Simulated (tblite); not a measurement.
# Geometry relaxation, with input and output: C5H8NSi (charge −1)

- system: C5H8NSi, charge −1
- method: GFN2-xTB geometry optimisation, gas phase (tblite 0.8.0)

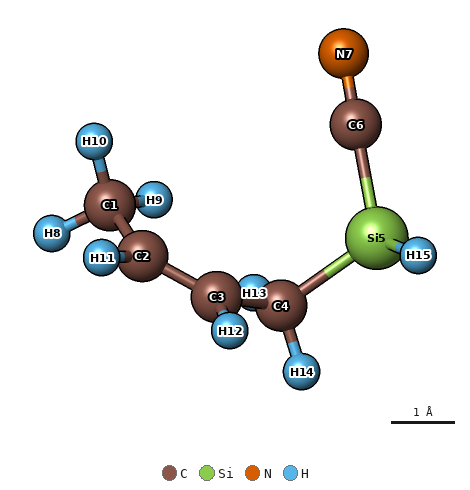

**Figure 1.** The input geometry (ball-and-stick view, seen at a tilt; atoms are numbered from 1 in the order of the input). Bond lengths as drawn: C–C 1.35 to 1.51 Å, C–H 1.08 to 1.10 Å, C–N 1.16 Å, C–Si 1.86 to 1.88 Å and H–Si 1.48 Å.

Key numbers:

```csv
quantity,value
outcome,converged
total energy,−530.7176 eV
hardware,"1 CPU thread, shared host"
wall time,1.5 s
peak memory,0.18 GiB
```

The input:
```
{"job": {"xc": "GFN2-xTB", "basis": "xTB", "kind": "relax"}, "charge": -1, "multiplicity": 1}
C     -1.523500     1.315600     0.044100
C     -1.532600    -0.159800     0.228300
C     -0.600300    -1.050000    -0.185900
C      0.615400    -0.749700    -1.022400
Si     2.225600    -0.768900    -0.061800
C      2.417300     0.704300     1.058800
N      2.557900     1.635400     1.743300
H     -2.393900     1.616300    -0.549000
H     -0.628600     1.690800    -0.448200
H     -1.609600     1.813100     1.022600
H     -2.375500    -0.551600     0.807400
H     -0.779200    -2.100200     0.057600
H      0.512600     0.197000    -1.533900
H      0.675200    -1.520000    -1.803700
H      2.434900    -2.064300     0.620900
```

The first line tells a small driver script what to run in tblite; the rest is the geometry in Å.

Launch command:
```bash
OMP_NUM_THREADS=1 python <driver script> task.json out
```

What the program printed:
```
step      E/eV     max force
  0    -530.32830    1.682
  1    -530.42435    0.977
  2    -530.47849    1.464
  3    -530.51187    1.775
  4    -530.56494    0.789
  5    -530.59826    0.407
  6    -530.60730    0.308
  7    -530.61308    0.249
  8    -530.61869    0.181
  9    -530.62289    0.144
 10    -530.62644    0.155
 11    -530.63056    0.219
 12    -530.63621    0.283
 13    -530.64371    0.286
 14    -530.65134    0.186
 15    -530.65645    0.179
 16    -530.65997    0.156
 17    -530.66255    0.134
 18    -530.66504    0.144
 19    -530.66792    0.159
 20    -530.67083    0.166
 21    -530.67343    0.163
 22    -530.67577    0.135
 23    -530.67789    0.105
 24    -530.67950    0.078
 25    -530.68053    0.080
 26    -530.68124    0.069
 27    -530.68194    0.081
 28    -530.68266    0.068
 29    -530.68327    0.056
 30    -530.68374    0.054
 31    -530.68413    0.046
 32    -530.68444    0.043
 33    -530.68468    0.036
 34    -530.68488    0.040
 35    -530.68510    0.045
 36    -530.68532    0.048
 37    -530.68554    0.044
 38    -530.68574    0.034
 39    -530.68595    0.036
 40    -530.68618    0.045
 41    -530.68639    0.044
 42    -530.68658    0.042
 43    -530.68678    0.038
 44    -530.68705    0.062
 45    -530.68741    0.067
 46    -530.68775    0.060
 47    -530.68803    0.060
 48    -530.68830    0.050
 49    -530.68857    0.063
 50    -530.68878    0.052
 51    -530.68892    0.034
 52    -530.68901    0.032
 53    -530.68909    0.029
 54    -530.68918    0.029
 55    -530.68928    0.032
 56    -530.68940    0.034
 57    -530.68955    0.046
 58    -530.68973    0.056
 59    -530.68995    0.055
 60    -530.69019    0.046
 61    -530.69047    0.050
 62    -530.69083    0.073
 63    -530.69129    0.069
 64    -530.69163    0.175
 65    -530.69199    0.158
 66    -530.69233    0.079
 67    -530.69284    0.059
 68    -530.69316    0.073
 69    -530.69345    0.053
 70    -530.69362    0.037
 71    -530.69384    0.040
 72    -530.69404    0.055
 73    -530.69423    0.040
 74    -530.69437    0.026
 75    -530.69450    0.027
 76    -530.69466    0.040
 77    -530.69482    0.038
 78    -530.69494    0.026
 79    -530.69501    0.024
 80    -530.69507    0.020
 81    -530.69512    0.021
 82    -530.69517    0.015
 83    -530.69520    0.013
 84    -530.69523    0.012
 85    -530.69526    0.014
 86    -530.69532    0.020
 87    -530.69542    0.028
 88    -530.69554    0.027
 89    -530.69565    0.024
 90    -530.69574    0.026
 91    -530.69584    0.031
 92    -530.69596    0.042
 93    -530.69610    0.037
 94    -530.69622    0.025
 95    -530.69631    0.025
 96    -530.69641    0.030
 97    -530.69660    0.040
 98    -530.69685    0.049
 99    -530.69713    0.052
100    -530.69720    0.106
101    -530.69777    0.053
102    -530.69834    0.055
103    -530.70021    0.121
104    -530.70138    0.068
105    -530.70180    0.193
106    -530.70313    0.063
107    -530.70373    0.053
108    -530.70450    0.112
109    -530.70492    0.062
110    -530.70534    0.044
111    -530.70602    0.047
112    -530.70643    0.059
113    -530.70691    0.059
114    -530.70730    0.052
115    -530.70761    0.055
116    -530.70786    0.049
117    -530.70809    0.061
118    -530.70835    0.047
119    -530.70871    0.061
120    -530.70936    0.092
121    -530.70995    0.063
122    -530.71070    0.099
123    -530.71156    0.068
124    -530.71207    0.077
125    -530.71272    0.064
126    -530.71322    0.059
127    -530.71392    0.089
128    -530.71446    0.095
129    -530.71488    0.084
130    -530.71550    0.096
131    -530.71592    0.069
132    -530.71622    0.045
133    -530.71645    0.046
134    -530.71659    0.085
135    -530.71673    0.036
136    -530.71685    0.026
137    -530.71703    0.025
138    -530.71709    0.024
139    -530.71718    0.054
140    -530.71728    0.024
141    -530.71734    0.020
142    -530.71739    0.023
143    -530.71744    0.016
144    -530.71747    0.009
145    -530.71749    0.015
146    -530.71751    0.011
147    -530.71753    0.012
148    -530.71755    0.010
149    -530.71755    0.008
150    -530.71756    0.006
151    -530.71757    0.005
152    -530.71757    0.006
153    -530.71758    0.005
154    -530.71758    0.005
155    -530.71759    0.005
156    -530.71759    0.005
157    -530.71760    0.005
158    -530.71760    0.005
159    -530.71760    0.005
160    -530.71761    0.003
161    -530.71761    0.003
```

Trajectory as extended XYZ (Å, eV, eV/Å), 12 frames, from step=0 to step=161:
```
15
Properties=species:S:1:pos:R:3:forces:R:3 step=0 energy=-530.32830
C    -1.5235    1.3156    0.0441   -0.1950   0.3230   0.1570
C    -1.5326   -0.1598    0.2283    0.7740  -1.2010  -0.0520
C    -0.6003   -1.0500   -0.1859   -0.3010   0.9830  -0.4120
C     0.6154   -0.7497   -1.0224   -1.4200  -0.6240   0.2480
Si    2.2256   -0.7689   -0.0618    1.4920   0.6550   0.4170
C     2.4173    0.7043    1.0588   -0.8050  -0.9040   0.0630
N     2.5579    1.6354    1.7433    0.2540  -0.2110  -0.4310
H    -2.3939    1.6163   -0.5490   -0.0180   0.0900  -0.0240
H    -0.6286    1.6908   -0.4482   -0.0030  -0.1720   0.0760
H    -1.6096    1.8131    1.0226    0.0740  -0.0660  -0.2280
H    -2.3755   -0.5516    0.8074    0.1750   0.1930  -0.0310
H    -0.7792   -2.1002    0.0576    0.2410   0.2050  -0.0320
H     0.5126    0.1970   -1.5339   -0.0520   0.2550  -0.0230
H     0.6752   -1.5200   -1.8037    0.1080   0.0440   0.1390
H     2.4349   -2.0643    0.6209   -0.3250   0.4290   0.1320
15
Properties=species:S:1:pos:R:3:forces:R:3 step=14 energy=-530.65134
C    -1.5222    1.3043    0.0520    0.0110   0.1040   0.0160
C    -1.4853   -0.1714    0.2707   -0.0080  -0.0850  -0.0570
C    -0.5706   -1.0155   -0.2057    0.0880  -0.0620  -0.1520
C     0.5916   -0.7289   -1.0515    0.1040  -0.0500  -0.0790
Si    2.3178   -0.7485   -0.1639    0.0270   0.1380   0.0460
C     2.2607    0.6112    1.0683   -0.0030   0.0840   0.0780
N     2.5460    1.5313    1.7183   -0.0240  -0.0100  -0.0280
H    -2.3827    1.6128   -0.5472   -0.1040  -0.0640  -0.0750
H    -0.6223    1.6429   -0.4447    0.1240   0.0450  -0.0560
H    -1.5937    1.8256    1.0046    0.0200   0.0620   0.1370
H    -2.2953   -0.5665    0.8720   -0.0560   0.0030   0.1600
H    -0.6747   -2.0662    0.0613    0.0250   0.0140   0.0360
H     0.5012    0.2148   -1.5894   -0.0440   0.0330   0.0180
H     0.6988   -1.5179   -1.7991   -0.1010  -0.0630  -0.1160
H     2.2262   -1.9200    0.7325   -0.0610  -0.1490   0.0720
15
Properties=species:S:1:pos:R:3:forces:R:3 step=29 energy=-530.68327
C    -1.4924    1.3034    0.0530   -0.0150  -0.0220   0.0120
C    -1.4202   -0.1743    0.2945    0.0130  -0.0100  -0.0020
C    -0.5412   -1.0233   -0.2431    0.0190   0.0100  -0.0230
C     0.5909   -0.7315   -1.1253    0.0400  -0.0110   0.0370
Si    2.2601   -0.7585   -0.1239   -0.0110  -0.0200  -0.0210
C     2.1837    0.6232    1.0865    0.0000   0.0100  -0.0060
N     2.4924    1.5380    1.7334   -0.0360   0.0130  -0.0060
H    -2.3742    1.5640   -0.5448   -0.0010  -0.0060   0.0090
H    -0.6080    1.6657   -0.4654   -0.0170  -0.0310   0.0380
H    -1.5705    1.8328    1.0050    0.0280   0.0250  -0.0250
H    -2.1648   -0.5578    0.9881    0.0090   0.0280   0.0030
H    -0.6083   -2.0679    0.0607   -0.0120   0.0360  -0.0350
H     0.4970    0.2277   -1.6375   -0.0070  -0.0470   0.0150
H     0.6870   -1.5110   -1.8885   -0.0020   0.0340   0.0130
H     2.0640   -1.9225    0.7853   -0.0080  -0.0090  -0.0100
15
Properties=species:S:1:pos:R:3:forces:R:3 step=43 energy=-530.68678
C    -1.4780    1.3022    0.0646   -0.0100   0.0180  -0.0130
C    -1.4038   -0.1735    0.3096    0.0000   0.0190  -0.0060
C    -0.5370   -1.0209   -0.2492    0.0000  -0.0030   0.0210
C     0.6003   -0.7323   -1.1253   -0.0160  -0.0020   0.0010
Si    2.2621   -0.7727   -0.1180    0.0050  -0.0380   0.0010
C     2.1581    0.6198    1.0785   -0.0250   0.0240   0.0010
N     2.4177    1.5625    1.7061   -0.0090  -0.0070  -0.0060
H    -2.3665    1.5530   -0.5268   -0.0200   0.0180  -0.0010
H    -0.6010    1.6556   -0.4701    0.0120  -0.0010   0.0180
H    -1.5438    1.8504    1.0064    0.0260  -0.0240   0.0050
H    -2.1456   -0.5550    1.0072    0.0120   0.0020  -0.0160
H    -0.6182   -2.0683    0.0353    0.0110  -0.0200   0.0060
H     0.5178    0.2301   -1.6302   -0.0180   0.0050  -0.0070
H     0.6882   -1.5050   -1.8949    0.0180   0.0030  -0.0080
H     2.0453   -1.9379    0.7849    0.0140   0.0050   0.0050
15
Properties=species:S:1:pos:R:3:forces:R:3 step=58 energy=-530.68973
C    -1.4513    1.3060    0.0768    0.0070  -0.0090  -0.0060
C    -1.3951   -0.1742    0.3006   -0.0020  -0.0030   0.0020
C    -0.5331   -1.0291   -0.2551    0.0060   0.0040  -0.0020
C     0.6052   -0.7441   -1.1305    0.0150   0.0110  -0.0100
Si    2.2613   -0.7871   -0.1140    0.0010   0.0500   0.0250
C     2.1018    0.6240    1.0587   -0.0130  -0.0070  -0.0170
N     2.3018    1.5922    1.6682    0.0100  -0.0040   0.0020
H    -2.3520    1.5882   -0.4818   -0.0050  -0.0100   0.0130
H    -0.5824    1.6514   -0.4756    0.0110   0.0070   0.0080
H    -1.4749    1.8336    1.0325    0.0180   0.0000  -0.0130
H    -2.1375   -0.5512    0.9994   -0.0060  -0.0110  -0.0010
H    -0.6159   -2.0759    0.0335   -0.0170   0.0010  -0.0150
H     0.5253    0.2225   -1.6278   -0.0070   0.0100  -0.0120
H     0.6983   -1.5082   -1.9080   -0.0220  -0.0230   0.0140
H     2.0442   -1.9401    0.8011    0.0020  -0.0150   0.0110
15
Properties=species:S:1:pos:R:3:forces:R:3 step=73 energy=-530.69423
C    -1.3850    1.3030    0.1130    0.0050   0.0010  -0.0140
C    -1.3878   -0.1843    0.2861   -0.0130   0.0020  -0.0160
C    -0.5476   -1.0486   -0.2881    0.0000  -0.0050  -0.0100
C     0.6035   -0.7744   -1.1516   -0.0060   0.0000   0.0120
Si    2.2340   -0.7359   -0.0941    0.0020  -0.0250  -0.0210
C     1.9991    0.6798    1.0563    0.0060  -0.0150  -0.0030
N     2.1708    1.6573    1.6594    0.0030   0.0300   0.0260
H    -2.3124    1.6481   -0.3591   -0.0010  -0.0050   0.0140
H    -0.5455    1.6238   -0.4964    0.0100   0.0000  -0.0130
H    -1.2988    1.7997    1.0818    0.0020  -0.0140  -0.0070
H    -2.1528   -0.5580    0.9626    0.0190  -0.0050   0.0080
H    -0.6621   -2.1001   -0.0293   -0.0200  -0.0030   0.0020
H     0.5141    0.1673   -1.6944   -0.0030  -0.0020   0.0090
H     0.7266   -1.5739   -1.8890   -0.0060   0.0200   0.0040
H     2.0396   -1.8956    0.8210    0.0020   0.0200   0.0100
15
Properties=species:S:1:pos:R:3:forces:R:3 step=87 energy=-530.69542
C    -1.3608    1.2965    0.1174    0.0050  -0.0030   0.0020
C    -1.3911   -0.1922    0.2750   -0.0020   0.0000  -0.0050
C    -0.5586   -1.0620   -0.3019   -0.0060   0.0000   0.0030
C     0.5994   -0.7841   -1.1552   -0.0270   0.0000   0.0070
Si    2.2234   -0.7165   -0.0901    0.0060   0.0100   0.0150
C     1.9768    0.7039    1.0557    0.0030  -0.0060   0.0000
N     2.1411    1.6756    1.6705    0.0030  -0.0080  -0.0120
H    -2.2994    1.6700   -0.3072   -0.0140  -0.0090   0.0060
H    -0.5413    1.6084   -0.5238   -0.0040  -0.0140  -0.0060
H    -1.2196    1.7756    1.0879    0.0060   0.0110   0.0090
H    -2.1577   -0.5602    0.9532    0.0080   0.0040  -0.0150
H    -0.6897   -2.1151   -0.0564    0.0050   0.0090   0.0060
H     0.5030    0.1541   -1.7024    0.0110   0.0050  -0.0040
H     0.7332   -1.5846   -1.8889    0.0100   0.0070  -0.0050
H     2.0371   -1.8612    0.8444   -0.0040  -0.0040   0.0020
15
Properties=species:S:1:pos:R:3:forces:R:3 step=102 energy=-530.69834
C    -1.3497    1.2823    0.1140   -0.0160   0.0050   0.0050
C    -1.4017   -0.2055    0.2606   -0.0020  -0.0030  -0.0360
C    -0.5629   -1.0681   -0.3169    0.0070  -0.0180  -0.0210
C     0.6057   -0.7750   -1.1485    0.0520   0.0090  -0.0060
Si    2.2106   -0.7258   -0.0470   -0.0220  -0.0310  -0.0290
C     1.9671    0.7195    1.0657   -0.0010   0.0150  -0.0070
N     2.1360    1.7103    1.6483    0.0030  -0.0060   0.0120
H    -2.3263    1.6903   -0.1645   -0.0340  -0.0080   0.0160
H    -0.6255    1.5682   -0.6435   -0.0010   0.0320  -0.0030
H    -1.0448    1.7472    1.0530    0.0110   0.0200   0.0120
H    -2.1763   -0.5808    0.9239   -0.0020   0.0270   0.0150
H    -0.6962   -2.1228   -0.0853    0.0070  -0.0380  -0.0090
H     0.5227    0.1758   -1.6765    0.0070   0.0170   0.0170
H     0.7537   -1.5526   -1.9042   -0.0050  -0.0350   0.0420
H     1.9832   -1.8550    0.8990   -0.0030   0.0130  -0.0080
15
Properties=species:S:1:pos:R:3:forces:R:3 step=117 energy=-530.70809
C    -1.3695    1.2736    0.0975   -0.0190   0.0110   0.0090
C    -1.4167   -0.2195    0.2189   -0.0030   0.0180  -0.0120
C    -0.5582   -1.0732   -0.3449   -0.0220   0.0060  -0.0250
C     0.6363   -0.7646   -1.1328    0.0010   0.0020   0.0050
Si    2.2038   -0.7622    0.0187   -0.0110   0.0310   0.0080
C     2.0028    0.7366    1.0704    0.0010  -0.0260   0.0100
N     2.2108    1.7237    1.6467   -0.0010   0.0080  -0.0080
H    -2.3800    1.6940    0.1221    0.0580   0.0000   0.0070
H    -0.8880    1.5809   -0.8319   -0.0200  -0.0330   0.0450
H    -0.7968    1.7101    0.9215   -0.0190  -0.0180  -0.0550
H    -2.2031   -0.6046    0.8632    0.0240   0.0130  -0.0070
H    -0.7034   -2.1331   -0.1396    0.0290   0.0050  -0.0090
H     0.5780    0.2043   -1.6302   -0.0110   0.0060   0.0130
H     0.8031   -1.5252   -1.9018   -0.0170  -0.0110   0.0080
H     1.8765   -1.8326    1.0002    0.0100  -0.0130   0.0100
15
Properties=species:S:1:pos:R:3:forces:R:3 step=131 energy=-530.71592
C    -1.3299    1.2511    0.0877    0.0340   0.0160  -0.0220
C    -1.4402   -0.2410    0.1808    0.0190  -0.0190   0.0050
C    -0.5759   -1.0943   -0.3747   -0.0070  -0.0020  -0.0080
C     0.6423   -0.7594   -1.1140   -0.0200   0.0080  -0.0090
Si    2.1714   -0.7480    0.0856    0.0260   0.0090   0.0160
C     1.9651    0.7740    1.1003   -0.0120  -0.0220  -0.0060
N     2.1719    1.7803    1.6441    0.0080   0.0120   0.0110
H    -2.2527    1.7331    0.4139    0.0100   0.0040  -0.0250
H    -1.1114    1.5659   -0.9372   -0.0380  -0.0080   0.0570
H    -0.5112    1.6132    0.7151   -0.0090  -0.0020  -0.0200
H    -2.2559   -0.6206    0.7882    0.0060  -0.0040   0.0010
H    -0.7287   -2.1592   -0.2067   -0.0080   0.0050   0.0010
H     0.5822    0.2186   -1.5929    0.0040   0.0020   0.0020
H     0.8416   -1.5034   -1.8915   -0.0020  -0.0060   0.0070
H     1.8269   -1.8024    1.0794   -0.0120   0.0080  -0.0100
15
Properties=species:S:1:pos:R:3:forces:R:3 step=146 energy=-530.71751
C    -1.3219    1.2454    0.0787    0.0030  -0.0050  -0.0010
C    -1.4430   -0.2471    0.1701    0.0020  -0.0040  -0.0070
C    -0.5786   -1.0995   -0.3862    0.0040   0.0040   0.0070
C     0.6489   -0.7561   -1.1063   -0.0050   0.0030  -0.0030
Si    2.1649   -0.7456    0.1133   -0.0070   0.0080   0.0040
C     1.9603    0.7822    1.1203   -0.0010  -0.0030  -0.0060
N     2.1771    1.7888    1.6606   -0.0010  -0.0080   0.0010
H    -2.1813    1.7375    0.5343   -0.0030  -0.0010  -0.0030
H    -1.2495    1.5721   -0.9625   -0.0010   0.0000   0.0030
H    -0.4181    1.5867    0.5876    0.0050   0.0010   0.0000
H    -2.2719   -0.6270    0.7588    0.0070   0.0010   0.0000
H    -0.7376   -2.1654   -0.2311    0.0020   0.0050   0.0020
H     0.5906    0.2238   -1.5809   -0.0010   0.0040  -0.0020
H     0.8620   -1.4959   -1.8839   -0.0010  -0.0030   0.0030
H     1.7936   -1.7919    1.1053   -0.0020  -0.0010   0.0020
15
Properties=species:S:1:pos:R:3:forces:R:3 step=161 energy=-530.71761
C    -1.3207    1.2453    0.0786    0.0000   0.0020  -0.0010
C    -1.4403   -0.2469    0.1718    0.0020   0.0000   0.0020
C    -0.5764   -1.0988   -0.3857   -0.0010   0.0010   0.0000
C     0.6480   -0.7554   -1.1102    0.0010   0.0000   0.0000
Si    2.1618   -0.7451    0.1118   -0.0010   0.0000   0.0010
C     1.9561    0.7819    1.1190    0.0000  -0.0010   0.0000
N     2.1744    1.7854    1.6644   -0.0010  -0.0010   0.0010
H    -2.1845    1.7366    0.5268    0.0000   0.0010  -0.0010
H    -1.2413    1.5702   -0.9626   -0.0010   0.0000  -0.0010
H    -0.4208    1.5889    0.5931    0.0000   0.0000   0.0000
H    -2.2644   -0.6268    0.7669    0.0010  -0.0010   0.0000
H    -0.7325   -2.1645   -0.2274   -0.0010  -0.0020   0.0010
H     0.5894    0.2240   -1.5859   -0.0030   0.0010   0.0000
H     0.8602   -1.4967   -1.8865    0.0020   0.0000   0.0000
H     1.7866   -1.7902    1.1040    0.0020   0.0000  -0.0010
```

Hardware: one thread of AMD EPYC 7R43. The machine was shared with other jobs.
